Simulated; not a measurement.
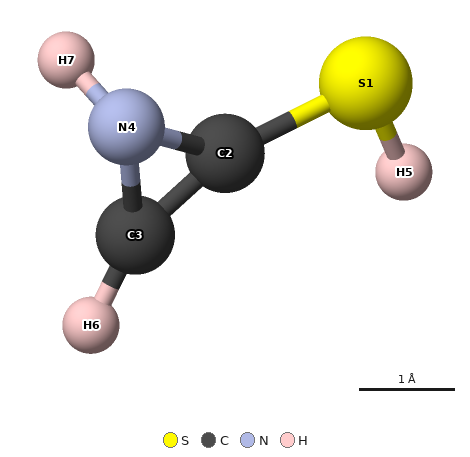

The structure as given in the input (ball-and-stick view, seen at a tilt; atoms are numbered from 1 in the order of the input). Bond lengths as drawn: C–C 1.28 Å, C–H 1.07 Å, C–N 1.48 to 1.52 Å, C–S 1.70 Å, H–N 1.02 Å and H–S 1.34 Å.

## C$_{2}$H$_{3}$NS: one change and its effect

System: C$_{2}$H$_{3}$NS, SMILES SC1=CN1.
Method of run 1: RHF-CCSD(T), frozen core/def2-TZVPP.

The geometry comes from this level: PBE0-D4/def2-TZVP. Text and figures count atoms from 1; the logs count them from 0 in places.

The input, run 1:
```yaml
crystal:
  periodic: [false, false, false]
  atoms:
    - {symbol: S, position_ang: [-0.784692, 1.789502, -0.181588]}
    - {symbol: C, position_ang: [-0.047936, 0.265111, -0.048341]}
    - {symbol: C, position_ang: [0.151395, -0.989787, -0.177324]}
    - {symbol: N, position_ang: [1.302674, -0.175403, 0.376827]}
    - {symbol: H, position_ang: [-1.899620, 1.354458, -0.794880]}
    - {symbol: H, position_ang: [-0.009675, -1.973549, -0.571872]}
    - {symbol: H, position_ang: [1.287863, -0.270331, 1.397179]}
basis:
  gaussian: {orbitals: def2-TZVPP}
correlation: {method: ccsd_t}
```

Hardware: 2 CPU threads, shared host.

Output (run 1):
```
Functional definition: HF
  exchange = exact_x
  correlation = 0
1053 factors; integrals over basis functions are off by at most 1.3e-3 eV
mean field evaluation 1: about -14401.8086 eV, gradient 3.3e1 eV
mean field evaluation 2: about -14402.0971 eV, gradient 3.3e1 eV
mean field evaluation 4: about -14405.0487 eV, gradient 3.9e0 eV
mean field evaluation 8: about -14405.1176 eV, gradient 4.2e-1 eV
mean field evaluation 16: about -14405.1189 eV, gradient 1.7e-6 eV
mean field -14405.11885005 eV, -529.3783535990 hartree, gradient 1.7e-6 eV, S^2 0.000000; 0 other end points of the search recorded, 0 dependent functions left out; unrestricted orbitals would lower it
8 core orbitals not correlated: weight in the atoms' cores, before any rotation towards them, 1.000 or more for the frozen orbitals, at most 0.000 for the correlated occupied ones
reference -14405.11885005 eV, -529.3783535990 hartree; 11, 11 occupied and 158, 158 virtual orbitals, 1053 factors
second order -18.95893919 eV of doubles, -0.00000000 eV of singles
cycle   1  -18.99103379 eV  change   -3.2e-2 eV  update   1.0e-1
cycle   2  -19.53487425 eV  change   -5.4e-1 eV  update   3.2e-2
cycle   3  -19.64593049 eV  change   -1.1e-1 eV  update   1.5e-2
cycle   4  -19.63854167 eV  change    7.4e-3 eV  update   4.2e-3
cycle   5  -19.64102587 eV  change   -2.5e-3 eV  update   1.8e-3
cycle   6  -19.64115449 eV  change   -1.3e-4 eV  update   5.7e-4
cycle   7  -19.64079126 eV  change    3.6e-4 eV  update   2.6e-4
cycle   8  -19.64081927 eV  change   -2.8e-5 eV  update   1.3e-4
cycle   9  -19.64083776 eV  change   -1.8e-5 eV  update   5.3e-5
cycle  10  -19.64081368 eV  change    2.4e-5 eV  update   2.1e-5
perturbative correction -1.01574462 eV, -0.0373279262 hartree
Total energy: -14425.77540835 eV, -530.1374681149 hartree
```

The input of run 2 differs as follows (lines with − go, lines with + come):
```diff
-    - {symbol: H, position_ang: [-0.009675, -1.973549, -0.571872]}
+    - {symbol: H, position_ang: [-0.021829, -2.047783, -0.601645]}
```

What does this change do to the results?

With the same method and basis, run 2 lies 2.5 kcal/mol higher.

Output (run 2):
```
Functional definition: HF
  exchange = exact_x
  correlation = 0
1055 factors; integrals over basis functions are off by at most 1.3e-3 eV
mean field evaluation 1: about -14401.6792 eV, gradient 3.2e1 eV
mean field evaluation 2: about -14401.9692 eV, gradient 3.3e1 eV
mean field evaluation 4: about -14404.9043 eV, gradient 3.9e0 eV
mean field evaluation 8: about -14404.9723 eV, gradient 4.1e-1 eV
mean field evaluation 16: about -14404.9734 eV, gradient 1.5e-6 eV
mean field -14404.97337992 eV, -529.3730076703 hartree, gradient 1.5e-6 eV, S^2 0.000000; 0 other end points of the search recorded, 0 dependent functions left out; unrestricted orbitals would lower it
8 core orbitals not correlated: weight in the atoms' cores, before any rotation towards them, 1.000 or more for the frozen orbitals, at most 0.000 for the correlated occupied ones
reference -14404.97337992 eV, -529.3730076703 hartree; 11, 11 occupied and 158, 158 virtual orbitals, 1055 factors
second order -18.98993904 eV of doubles, -0.00000000 eV of singles
cycle   1  -19.01189344 eV  change   -2.2e-2 eV  update   1.0e-1
cycle   2  -19.56182403 eV  change   -5.5e-1 eV  update   3.2e-2
cycle   3  -19.67542557 eV  change   -1.1e-1 eV  update   1.5e-2
cycle   4  -19.66829188 eV  change    7.1e-3 eV  update   4.2e-3
cycle   5  -19.67100468 eV  change   -2.7e-3 eV  update   1.8e-3
cycle   6  -19.67115665 eV  change   -1.5e-4 eV  update   5.7e-4
cycle   7  -19.67078086 eV  change    3.8e-4 eV  update   2.6e-4
cycle   8  -19.67080513 eV  change   -2.4e-5 eV  update   1.3e-4
cycle   9  -19.67082255 eV  change   -1.7e-5 eV  update   5.2e-5
cycle  10  -19.67079795 eV  change    2.5e-5 eV  update   2.1e-5
perturbative correction -1.02275077 eV, -0.0375853977 hartree
Total energy: -14425.66692864 eV, -530.1334815594 hartree
```

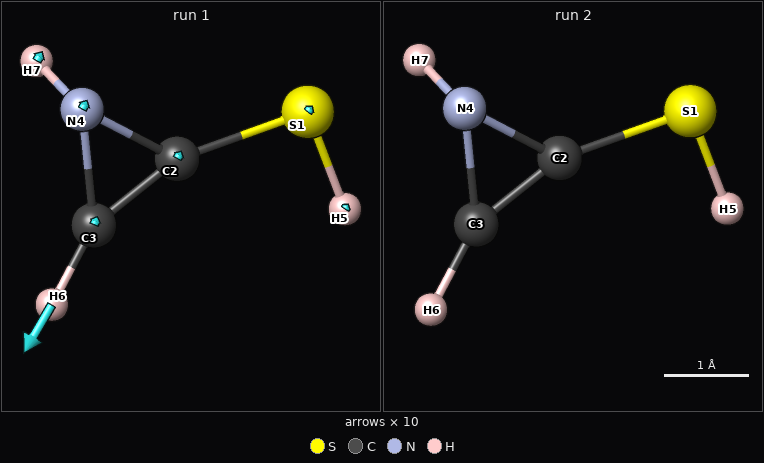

The two input geometries at one scale (ball-and-stick view, seen at a tilt). The teal arrows on the first give the shifts of the atoms after the best rigid fit, magnified 10 times. The largest move after the best rigid fit is that of H6, 0.069 Å. Largest moves by element: H 0.069 Å, N 0.013 Å, C 0.012 Å, S 0.010 Å. Among the contacts that change: C3–H6 1.072 → 1.153 Å.

The two runs side by side:

| quantity | run 1 | run 2 |
| --- | --- | --- |
| outcome | converged | converged |
| total energy (hartree) | −530.137468 | −530.133482 |
| basis functions | 177 | 177 |
| wall time (shared host) | 23 s | 22 s |
